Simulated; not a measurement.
# Molecular dynamics, with input and output: AlSiNH₆O₂ (part 1 of 3)

The run: molecular dynamics of AlSiNH₆O₂. Method and program: RKS PBE0/6-31G.

It belongs to a series of runs on one base structure; here: dynamics from the start.

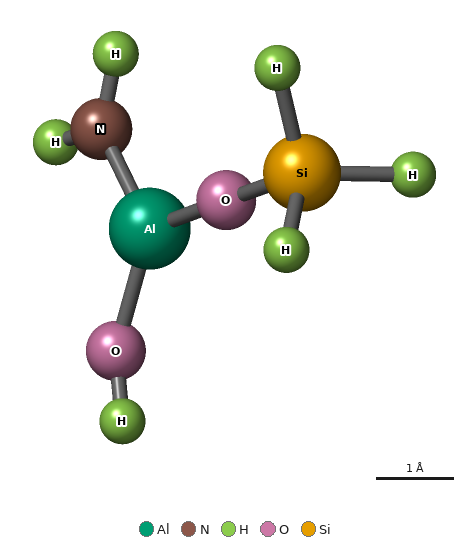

**Figure 1.** The structure as given in the input (ball-and-stick view, seen at a tilt). Sticks mark near contacts. Bond lengths as drawn: Al–N 1.78 Å, Al–O 1.70 to 1.71 Å, H–N 1.01 Å, H–O 0.95 Å, H–Si 1.51 Å and O–Si 1.69 Å.

Input
```yaml
crystal:
  periodic: [false, false, false]
  atoms:
    - { symbol: Al, position_ang: [-0.188312, -0.339795, 0.279296] }
    - { symbol: "N", position_ang: [-0.01571, 0.207479, 1.963258] }
    - { symbol: H, position_ang: [-0.786084, 0.56497, 2.506794] }
    - { symbol: H, position_ang: [0.850268, 0.196444, 2.479168] }
    - { symbol: O, position_ang: [1.163036, -0.929879, -0.573769] }
    - { symbol: Si, position_ang: [2.493296, -1.514452, -1.427022] }
    - { symbol: H, position_ang: [2.063784, -2.560505, -2.422973] }
    - { symbol: H, position_ang: [3.174278, -0.395888, -2.17183] }
    - { symbol: H, position_ang: [3.489174, -2.138344, -0.484103] }
    - { symbol: O, position_ang: [-1.745764, -0.23681, -0.408039] }
    - { symbol: H, position_ang: [-2.263267, -0.401421, -1.192381] }
basis:
  gaussian: { orbitals: "6-31G" }
hamiltonian:
  xc: pbe0
md:
  timestep: 0.5
  n_steps: 500
  ensemble: nvt_nose_hoover
  temperature: 700.0
  initial_velocities: maxwell_boltzmann
  seed: 881261
```

Run as:
```bash
dft run input.yaml --threads 2 --pin off --max-ram 3072MiB --backend cpu --events-out ev --progress --plain --runs-dir out
```

What the program printed
```
Engine: dft, x86_64-unknown-linux-gnu
Functional definition: PBE0
  parameter a = 0.25
  parameter kappa = 0.804
  parameter beta = 0.06672455060314922
  exchange = (1 - a)*pbe_x(kappa = kappa, mu = beta*pi^2/3) + a*exact_x
  correlation = pbe_c(beta = beta)
830 factors; integrals over basis functions are off by at most 1.6e-4 eV
mean field evaluation 1: about -20130.2099 eV, gradient 8.7e1 eV
mean field evaluation 2: about -20107.7993 eV, gradient 1.3e2 eV
mean field evaluation 4: about -20143.9620 eV, gradient 8.9e0 eV
mean field evaluation 8: about -20144.1633 eV, gradient 3.5e-1 eV
mean field evaluation 16: about -20144.1635 eV, gradient 7.6e-6 eV
mean field -20144.16349353 eV, -740.2843541827 hartree, gradient 7.6e-6 eV, S^2 0.000000; 0 other end points of the search recorded, 0 dependent functions left out
the calculation of the forces begins
reference -20144.16353060 eV, -740.2843555452 hartree; 28, 28 occupied and 37, 37 virtual orbitals, 830 factors
md step     0: t =     0.00 fs  T =   700.0 K  F+E_penalty+E_count = -20144.16349353 eV  E_kin = 0.814338 eV  conserved = -20143.34915553 eV  (28 SCF iters)
these checks for a lower state are left out or cut short: starts, cluster_reference, orbital_swaps, neighbouring_geometries, increment
830 factors; integrals over basis functions are off by at most 1.6e-4 eV
mean field -20144.14874681 eV, -740.2838122507 hartree, gradient 1.7e-5 eV, S^2 0.000000; 0 other end points of the search recorded, 0 dependent functions left out
the calculation of the forces begins
reference -20144.14878394 eV, -740.2838136153 hartree; 28, 28 occupied and 37, 37 virtual orbitals, 830 factors
md step     1: t =     0.50 fs  T =   687.4 K  F+E_penalty+E_count = -20144.14874681 eV  E_kin = 0.799711 eV  conserved = -20143.34903540 eV  (31 SCF iters)
[... from here on the SCF iterations and repeated set-up lines of each step are left out, up to the last step ...]
md step     2: t =     1.00 fs  T =   652.7 K  F+E_penalty+E_count = -20144.10768762 eV  E_kin = 0.759360 eV  conserved = -20143.34832880 eV  (30 SCF iters)
md step     3: t =     1.50 fs  T =   605.7 K  F+E_penalty+E_count = -20144.05190092 eV  E_kin = 0.704603 eV  conserved = -20143.34730281 eV  (31 SCF iters)
md step     4: t =     2.00 fs  T =   559.7 K  F+E_penalty+E_count = -20143.99756823 eV  E_kin = 0.651111 eV  conserved = -20143.34646894 eV  (30 SCF iters)
md step     5: t =     2.50 fs  T =   525.7 K  F+E_penalty+E_count = -20143.95772652 eV  E_kin = 0.611519 eV  conserved = -20143.34623334 eV  (31 SCF iters)
md step     6: t =     3.00 fs  T =   506.9 K  F+E_penalty+E_count = -20143.93623478 eV  E_kin = 0.589697 eV  conserved = -20143.34658364 eV  (31 SCF iters)
md step     7: t =     3.50 fs  T =   499.2 K  F+E_penalty+E_count = -20143.92787355 eV  E_kin = 0.580783 eV  conserved = -20143.34716416 eV  (31 SCF iters)
md step     8: t =     4.00 fs  T =   495.2 K  F+E_penalty+E_count = -20143.92357308 eV  E_kin = 0.576071 eV  conserved = -20143.34761135 eV  (31 SCF iters)
md step     9: t =     4.50 fs  T =   488.6 K  F+E_penalty+E_count = -20143.91599671 eV  E_kin = 0.568381 eV  conserved = -20143.34776893 eV  (32 SCF iters)
md step    10: t =     5.00 fs  T =   476.8 K  F+E_penalty+E_count = -20143.90217335 eV  E_kin = 0.554708 eV  conserved = -20143.34766899 eV  (32 SCF iters)
md step    11: t =     5.50 fs  T =   460.8 K  F+E_penalty+E_count = -20143.88320019 eV  E_kin = 0.536037 eV  conserved = -20143.34742548 eV  (31 SCF iters)
md step    12: t =     6.00 fs  T =   443.3 K  F+E_penalty+E_count = -20143.86250407 eV  E_kin = 0.515668 eV  conserved = -20143.34716454 eV  (30 SCF iters)
md step    13: t =     6.50 fs  T =   427.4 K  F+E_penalty+E_count = -20143.84382030 eV  E_kin = 0.497227 eV  conserved = -20143.34699351 eV  (31 SCF iters)
md step    14: t =     7.00 fs  T =   415.2 K  F+E_penalty+E_count = -20143.82946734 eV  E_kin = 0.482965 eV  conserved = -20143.34698267 eV  (31 SCF iters)
md step    15: t =     7.50 fs  T =   406.3 K  F+E_penalty+E_count = -20143.81924523 eV  E_kin = 0.472663 eV  conserved = -20143.34715005 eV  (31 SCF iters)
md step    16: t =     8.00 fs  T =   398.4 K  F+E_penalty+E_count = -20143.81021376 eV  E_kin = 0.463429 eV  conserved = -20143.34744757 eV  (31 SCF iters)
md step    17: t =     8.50 fs  T =   387.3 K  F+E_penalty+E_count = -20143.79754835 eV  E_kin = 0.450560 eV  conserved = -20143.34775440 eV  (31 SCF iters)
md step    18: t =     9.00 fs  T =   369.2 K  F+E_penalty+E_count = -20143.77653718 eV  E_kin = 0.429524 eV  conserved = -20143.34788875 eV  (27 SCF iters)
md step    19: t =     9.50 fs  T =   342.8 K  F+E_penalty+E_count = -20143.74543074 eV  E_kin = 0.398747 eV  conserved = -20143.34767149 eV  (31 SCF iters)
md step    20: t =    10.00 fs  T =   311.3 K  F+E_penalty+E_count = -20143.70806186 eV  E_kin = 0.362103 eV  conserved = -20143.34705928 eV  (31 SCF iters)
md step    21: t =    10.50 fs  T =   282.9 K  F+E_penalty+E_count = -20143.67422374 eV  E_kin = 0.329161 eV  conserved = -20143.34627551 eV  (30 SCF iters)
md step    22: t =    11.00 fs  T =   267.9 K  F+E_penalty+E_count = -20143.65604902 eV  E_kin = 0.311617 eV  conserved = -20143.34575872 eV  (25 SCF iters)
md step    23: t =    11.50 fs  T =   272.5 K  F+E_penalty+E_count = -20143.66139700 eV  E_kin = 0.316993 eV  conserved = -20143.34585220 eV  (24 SCF iters)
md step    24: t =    12.00 fs  T =   295.6 K  F+E_penalty+E_count = -20143.68882026 eV  E_kin = 0.343909 eV  conserved = -20143.34649728 eV  (25 SCF iters)
md step    25: t =    12.50 fs  T =   329.1 K  F+E_penalty+E_count = -20143.72841752 eV  E_kin = 0.382875 eV  conserved = -20143.34729036 eV  (31 SCF iters)
md step    26: t =    13.00 fs  T =   362.7 K  F+E_penalty+E_count = -20143.76778979 eV  E_kin = 0.421899 eV  conserved = -20143.34782956 eV  (31 SCF iters)
md step    27: t =    13.50 fs  T =   388.8 K  F+E_penalty+E_count = -20143.79817220 eV  E_kin = 0.452360 eV  conserved = -20143.34796846 eV  (31 SCF iters)
md step    28: t =    14.00 fs  T =   405.3 K  F+E_penalty+E_count = -20143.81692162 eV  E_kin = 0.471513 eV  conserved = -20143.34780494 eV  (31 SCF iters)
md step    29: t =    14.50 fs  T =   413.8 K  F+E_penalty+E_count = -20143.82627123 eV  E_kin = 0.481391 eV  conserved = -20143.34753472 eV  (31 SCF iters)
md step    30: t =    15.00 fs  T =   417.8 K  F+E_penalty+E_count = -20143.83041508 eV  E_kin = 0.486016 eV  conserved = -20143.34732534 eV  (30 SCF iters)
md step    31: t =    15.50 fs  T =   420.2 K  F+E_penalty+E_count = -20143.83286115 eV  E_kin = 0.488809 eV  conserved = -20143.34726177 eV  (31 SCF iters)
md step    32: t =    16.00 fs  T =   422.2 K  F+E_penalty+E_count = -20143.83498252 eV  E_kin = 0.491140 eV  conserved = -20143.34734818 eV  (31 SCF iters)
md step    33: t =    16.50 fs  T =   423.0 K  F+E_penalty+E_count = -20143.83583819 eV  E_kin = 0.492118 eV  conserved = -20143.34753235 eV  (30 SCF iters)
md step    34: t =    17.00 fs  T =   420.6 K  F+E_penalty+E_count = -20143.83291746 eV  E_kin = 0.489310 eV  conserved = -20143.34773504 eV  (32 SCF iters)
md step    35: t =    17.50 fs  T =   412.6 K  F+E_penalty+E_count = -20143.82338320 eV  E_kin = 0.479969 eV  conserved = -20143.34786465 eV  (32 SCF iters)
md step    36: t =    18.00 fs  T =   397.5 K  F+E_penalty+E_count = -20143.80553692 eV  E_kin = 0.462481 eV  conserved = -20143.34782896 eV  (32 SCF iters)
md step    37: t =    18.50 fs  T =   376.4 K  F+E_penalty+E_count = -20143.78030082 eV  E_kin = 0.437839 eV  conserved = -20143.34755363 eV  (28 SCF iters)
md step    38: t =    19.00 fs  T =   353.0 K  F+E_penalty+E_count = -20143.75232082 eV  E_kin = 0.410678 eV  conserved = -20143.34704464 eV  (31 SCF iters)
md step    39: t =    19.50 fs  T =   334.3 K  F+E_penalty+E_count = -20143.72972068 eV  E_kin = 0.388955 eV  conserved = -20143.34647016 eV  (32 SCF iters)
md step    40: t =    20.00 fs  T =   327.7 K  F+E_penalty+E_count = -20143.72135701 eV  E_kin = 0.381206 eV  conserved = -20143.34615737 eV  (32 SCF iters)
md step    41: t =    20.50 fs  T =   336.8 K  F+E_penalty+E_count = -20143.73184742 eV  E_kin = 0.391777 eV  conserved = -20143.34639037 eV  (31 SCF iters)
md step    42: t =    21.00 fs  T =   358.4 K  F+E_penalty+E_count = -20143.75742405 eV  E_kin = 0.416945 eV  conserved = -20143.34713732 eV  (31 SCF iters)
md step    43: t =    21.50 fs  T =   382.9 K  F+E_penalty+E_count = -20143.78645706 eV  E_kin = 0.445463 eV  conserved = -20143.34802527 eV  (31 SCF iters)
md step    44: t =    22.00 fs  T =   398.7 K  F+E_penalty+E_count = -20143.80497486 eV  E_kin = 0.463788 eV  conserved = -20143.34862063 eV  (31 SCF iters)
md step    45: t =    22.50 fs  T =   397.4 K  F+E_penalty+E_count = -20143.80320955 eV  E_kin = 0.462351 eV  conserved = -20143.34871338 eV  (30 SCF iters)
md step    46: t =    23.00 fs  T =   377.3 K  F+E_penalty+E_count = -20143.77901063 eV  E_kin = 0.438924 eV  conserved = -20143.34836182 eV  (31 SCF iters)
md step    47: t =    23.50 fs  T =   342.2 K  F+E_penalty+E_count = -20143.73722726 eV  E_kin = 0.398135 eV  conserved = -20143.34776686 eV  (31 SCF iters)
md step    48: t =    24.00 fs  T =   299.7 K  F+E_penalty+E_count = -20143.68676351 eV  E_kin = 0.348668 eV  conserved = -20143.34713676 eV  (31 SCF iters)
md step    49: t =    24.50 fs  T =   257.9 K  F+E_penalty+E_count = -20143.63732774 eV  E_kin = 0.300074 eV  conserved = -20143.34662373 eV  (31 SCF iters)
md step    50: t =    25.00 fs  T =   223.7 K  F+E_penalty+E_count = -20143.59694717 eV  E_kin = 0.260292 eV  conserved = -20143.34631726 eV  (24 SCF iters)
md step    51: t =    25.50 fs  T =   201.2 K  F+E_penalty+E_count = -20143.57044673 eV  E_kin = 0.234119 eV  conserved = -20143.34625766 eV  (26 SCF iters)
md step    52: t =    26.00 fs  T =   191.3 K  F+E_penalty+E_count = -20143.55875435 eV  E_kin = 0.222498 eV  conserved = -20143.34644077 eV  (26 SCF iters)
md step    53: t =    26.50 fs  T =   191.4 K  F+E_penalty+E_count = -20143.55898691 eV  E_kin = 0.222622 eV  conserved = -20143.34680668 eV  (32 SCF iters)
md step    54: t =    27.00 fs  T =   196.8 K  F+E_penalty+E_count = -20143.56547473 eV  E_kin = 0.228961 eV  conserved = -20143.34722438 eV  (32 SCF iters)
md step    55: t =    27.50 fs  T =   202.3 K  F+E_penalty+E_count = -20143.57189294 eV  E_kin = 0.235386 eV  conserved = -20143.34750376 eV  (32 SCF iters)
md step    56: t =    28.00 fs  T =   204.6 K  F+E_penalty+E_count = -20143.57421689 eV  E_kin = 0.238043 eV  conserved = -20143.34747000 eV  (26 SCF iters)
md step    57: t =    28.50 fs  T =   204.4 K  F+E_penalty+E_count = -20143.57328111 eV  E_kin = 0.237786 eV  conserved = -20143.34710177 eV  (32 SCF iters)
md step    58: t =    29.00 fs  T =   206.5 K  F+E_penalty+E_count = -20143.57490800 eV  E_kin = 0.240205 eV  conserved = -20143.34662988 eV  (32 SCF iters)
md step    59: t =    29.50 fs  T =   216.7 K  F+E_penalty+E_count = -20143.58630612 eV  E_kin = 0.252132 eV  conserved = -20143.34644017 eV  (31 SCF iters)
md step    60: t =    30.00 fs  T =   237.4 K  F+E_penalty+E_count = -20143.61033641 eV  E_kin = 0.276203 eV  conserved = -20143.34677371 eV  (24 SCF iters)
md step    61: t =    30.50 fs  T =   264.4 K  F+E_penalty+E_count = -20143.64198135 eV  E_kin = 0.307538 eV  conserved = -20143.34750674 eV  (31 SCF iters)
md step    62: t =    31.00 fs  T =   288.3 K  F+E_penalty+E_count = -20143.67015759 eV  E_kin = 0.335448 eV  conserved = -20143.34824994 eV  (32 SCF iters)
md step    63: t =    31.50 fs  T =   299.9 K  F+E_penalty+E_count = -20143.68350377 eV  E_kin = 0.348923 eV  conserved = -20143.34863866 eV  (31 SCF iters)
md step    64: t =    32.00 fs  T =   294.0 K  F+E_penalty+E_count = -20143.67596876 eV  E_kin = 0.342037 eV  conserved = -20143.34852331 eV  (32 SCF iters)
md step    65: t =    32.50 fs  T =   272.0 K  F+E_penalty+E_count = -20143.64928231 eV  E_kin = 0.316425 eV  conserved = -20143.34796799 eV  (32 SCF iters)
md step    66: t =    33.00 fs  T =   241.1 K  F+E_penalty+E_count = -20143.61209732 eV  E_kin = 0.280521 eV  conserved = -20143.34716743 eV  (32 SCF iters)
md step    67: t =    33.50 fs  T =   212.0 K  F+E_penalty+E_count = -20143.57696981 eV  E_kin = 0.246621 eV  conserved = -20143.34637244 eV  (32 SCF iters)
md step    68: t =    34.00 fs  T =   195.1 K  F+E_penalty+E_count = -20143.55639277 eV  E_kin = 0.226985 eV  conserved = -20143.34582952 eV  (25 SCF iters)
md step    69: t =    34.50 fs  T =   197.7 K  F+E_penalty+E_count = -20143.55891013 eV  E_kin = 0.230009 eV  conserved = -20143.34571539 eV  (24 SCF iters)
md step    70: t =    35.00 fs  T =   221.3 K  F+E_penalty+E_count = -20143.58633066 eV  E_kin = 0.257491 eV  conserved = -20143.34608309 eV  (25 SCF iters)
md step    71: t =    35.50 fs  T =   261.2 K  F+E_penalty+E_count = -20143.63291325 eV  E_kin = 0.303827 eV  conserved = -20143.34683286 eV  (32 SCF iters)
md step    72: t =    36.00 fs  T =   307.4 K  F+E_penalty+E_count = -20143.68693729 eV  E_kin = 0.357557 eV  conserved = -20143.34773212 eV  (32 SCF iters)
md step    73: t =    36.50 fs  T =   348.1 K  F+E_penalty+E_count = -20143.73436344 eV  E_kin = 0.404952 eV  conserved = -20143.34847227 eV  (31 SCF iters)
md step    74: t =    37.00 fs  T =   373.7 K  F+E_penalty+E_count = -20143.76365844 eV  E_kin = 0.434748 eV  conserved = -20143.34876268 eV  (27 SCF iters)
md step    75: t =    37.50 fs  T =   380.4 K  F+E_penalty+E_count = -20143.77025566 eV  E_kin = 0.442483 eV  conserved = -20143.34846487 eV  (31 SCF iters)
md step    76: t =    38.00 fs  T =   371.7 K  F+E_penalty+E_count = -20143.75855916 eV  E_kin = 0.432376 eV  conserved = -20143.34772295 eV  (31 SCF iters)
md step    77: t =    38.50 fs  T =   356.8 K  F+E_penalty+E_count = -20143.73960952 eV  E_kin = 0.415023 eV  conserved = -20143.34695928 eV  (30 SCF iters)
md step    78: t =    39.00 fs  T =   344.9 K  F+E_penalty+E_count = -20143.72470199 eV  E_kin = 0.401267 eV  conserved = -20143.34662041 eV  (32 SCF iters)
md step    79: t =    39.50 fs  T =   340.3 K  F+E_penalty+E_count = -20143.71876972 eV  E_kin = 0.395922 eV  conserved = -20143.34683851 eV  (31 SCF iters)
md step    80: t =    40.00 fs  T =   340.3 K  F+E_penalty+E_count = -20143.71840861 eV  E_kin = 0.395863 eV  conserved = -20143.34734809 eV  (32 SCF iters)
md step    81: t =    40.50 fs  T =   338.3 K  F+E_penalty+E_count = -20143.71572251 eV  E_kin = 0.393599 eV  conserved = -20143.34774539 eV  (31 SCF iters)
md step    82: t =    41.00 fs  T =   329.2 K  F+E_penalty+E_count = -20143.70435758 eV  E_kin = 0.383012 eV  conserved = -20143.34778582 eV  (32 SCF iters)
md step    83: t =    41.50 fs  T =   312.1 K  F+E_penalty+E_count = -20143.68335772 eV  E_kin = 0.363124 eV  conserved = -20143.34747135 eV  (32 SCF iters)
md step    84: t =    42.00 fs  T =   290.9 K  F+E_penalty+E_count = -20143.65734693 eV  E_kin = 0.338384 eV  conserved = -20143.34696034 eV  (32 SCF iters)
md step    85: t =    42.50 fs  T =   272.0 K  F+E_penalty+E_count = -20143.63419397 eV  E_kin = 0.316463 eV  conserved = -20143.34644913 eV  (32 SCF iters)
md step    86: t =    43.00 fs  T =   262.4 K  F+E_penalty+E_count = -20143.62193171 eV  E_kin = 0.305243 eV  conserved = -20143.34610073 eV  (32 SCF iters)
md step    87: t =    43.50 fs  T =   266.6 K  F+E_penalty+E_count = -20143.62610371 eV  E_kin = 0.310193 eV  conserved = -20143.34602005 eV  (26 SCF iters)
md step    88: t =    44.00 fs  T =   285.9 K  F+E_penalty+E_count = -20143.64801849 eV  E_kin = 0.332619 eV  conserved = -20143.34624927 eV  (23 SCF iters)
md step    89: t =    44.50 fs  T =   317.2 K  F+E_penalty+E_count = -20143.68405273 eV  E_kin = 0.368959 eV  conserved = -20143.34676263 eV  (31 SCF iters)
md step    90: t =    45.00 fs  T =   353.5 K  F+E_penalty+E_count = -20143.72610948 eV  E_kin = 0.411246 eV  conserved = -20143.34745488 eV  (31 SCF iters)
md step    91: t =    45.50 fs  T =   385.9 K  F+E_penalty+E_count = -20143.76339012 eV  E_kin = 0.448878 eV  conserved = -20143.34813331 eV  (31 SCF iters)
md step    92: t =    46.00 fs  T =   405.5 K  F+E_penalty+E_count = -20143.78551535 eV  E_kin = 0.471704 eV  conserved = -20143.34854621 eV  (28 SCF iters)
md step    93: t =    46.50 fs  T =   407.3 K  F+E_penalty+E_count = -20143.78644106 eV  E_kin = 0.473848 eV  conserved = -20143.34848265 eV  (30 SCF iters)
md step    94: t =    47.00 fs  T =   392.6 K  F+E_penalty+E_count = -20143.76756478 eV  E_kin = 0.456671 eV  conserved = -20143.34793197 eV  (31 SCF iters)
md step    95: t =    47.50 fs  T =   368.5 K  F+E_penalty+E_count = -20143.73769427 eV  E_kin = 0.428663 eV  conserved = -20143.34717314 eV  (31 SCF iters)
md step    96: t =    48.00 fs  T =   345.0 K  F+E_penalty+E_count = -20143.70873905 eV  E_kin = 0.401296 eV  conserved = -20143.34663111 eV  (31 SCF iters)
md step    97: t =    48.50 fs  T =   329.2 K  F+E_penalty+E_count = -20143.68937771 eV  E_kin = 0.383018 eV  conserved = -20143.34654686 eV  (31 SCF iters)
md step    98: t =    49.00 fs  T =   323.0 K  F+E_penalty+E_count = -20143.68142321 eV  E_kin = 0.375789 eV  conserved = -20143.34680029 eV  (32 SCF iters)
md step    99: t =    49.50 fs  T =   323.6 K  F+E_penalty+E_count = -20143.68142153 eV  E_kin = 0.376488 eV  conserved = -20143.34708134 eV  (31 SCF iters)
md step   100: t =    50.00 fs  T =   327.6 K  F+E_penalty+E_count = -20143.68515013 eV  E_kin = 0.381114 eV  conserved = -20143.34718363 eV  (32 SCF iters)
md step   101: t =    50.50 fs  T =   333.4 K  F+E_penalty+E_count = -20143.69084025 eV  E_kin = 0.387906 eV  conserved = -20143.34710762 eV  (32 SCF iters)
md step   102: t =    51.00 fs  T =   341.8 K  F+E_penalty+E_count = -20143.69941259 eV  E_kin = 0.397679 eV  conserved = -20143.34696673 eV  (32 SCF iters)
md step   103: t =    51.50 fs  T =   354.5 K  F+E_penalty+E_count = -20143.71289202 eV  E_kin = 0.412365 eV  conserved = -20143.34686568 eV  (31 SCF iters)
md step   104: t =    52.00 fs  T =   372.6 K  F+E_penalty+E_count = -20143.73276299 eV  E_kin = 0.433411 eV  conserved = -20143.34685533 eV  (32 SCF iters)
md step   105: t =    52.50 fs  T =   396.1 K  F+E_penalty+E_count = -20143.75903368 eV  E_kin = 0.460829 eV  conserved = -20143.34695262 eV  (32 SCF iters)
md step   106: t =    53.00 fs  T =   423.6 K  F+E_penalty+E_count = -20143.78985579 eV  E_kin = 0.492778 eV  conserved = -20143.34716443 eV  (31 SCF iters)
md step   107: t =    53.50 fs  T =   451.7 K  F+E_penalty+E_count = -20143.82140597 eV  E_kin = 0.525447 eV  conserved = -20143.34748585 eV  (31 SCF iters)
md step   108: t =    54.00 fs  T =   475.6 K  F+E_penalty+E_count = -20143.84806993 eV  E_kin = 0.553262 eV  conserved = -20143.34787207 eV  (30 SCF iters)
md step   109: t =    54.50 fs  T =   489.8 K  F+E_penalty+E_count = -20143.86330857 eV  E_kin = 0.569775 eV  conserved = -20143.34820990 eV  (31 SCF iters)
md step   110: t =    55.00 fs  T =   489.6 K  F+E_penalty+E_count = -20143.86157499 eV  E_kin = 0.569576 eV  conserved = -20143.34832030 eV  (28 SCF iters)
md step   111: t =    55.50 fs  T =   473.7 K  F+E_penalty+E_count = -20143.84113501 eV  E_kin = 0.551054 eV  conserved = -20143.34803039 eV  (30 SCF iters)
```

Run time: the PBE0/6-31G dynamics run behind this (11 atoms in its input) took 7.7 min of wall time on 2 threads of AMD EPYC 9R45 (Zen 5), with a peak memory of 0.16 GiB. The host was shared, so the time is rough. The program was a development build.
